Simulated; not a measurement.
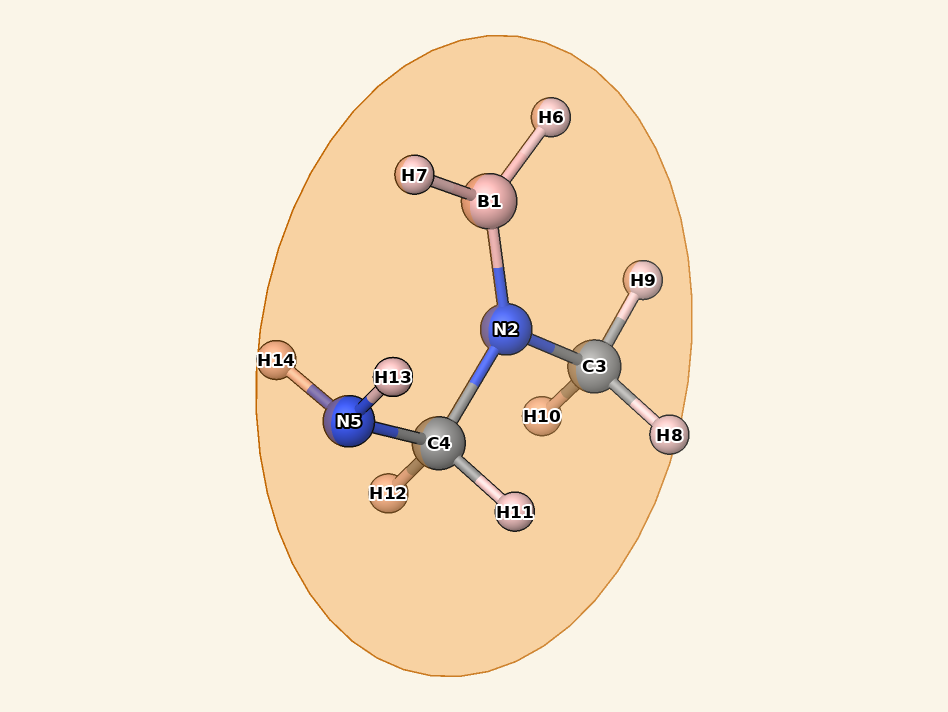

A disc through the centre of mass is drawn in. Depth is shown by fading: the farther an atom, the more it takes the colour of the background. The geometry was computed by an optimisation with PBE-D4/def2-SVP. No frequency run is at hand to confirm it as a minimum.

Q: Is the plane of the disc a mirror plane of the structure?

A: Yes. The reflection leaves B1, N2, C3, C4, N5, H6, H7, H9 in place and moves H8 ↔ H10; H11 ↔ H12; H13 ↔ H14. The point group is Cs.

Timing: the calculation behind this (14 atoms in its input) took 14 s (wall time) on 4 threads of AMD EPYC 9R45. The host was shared with other jobs. The program was a development build.
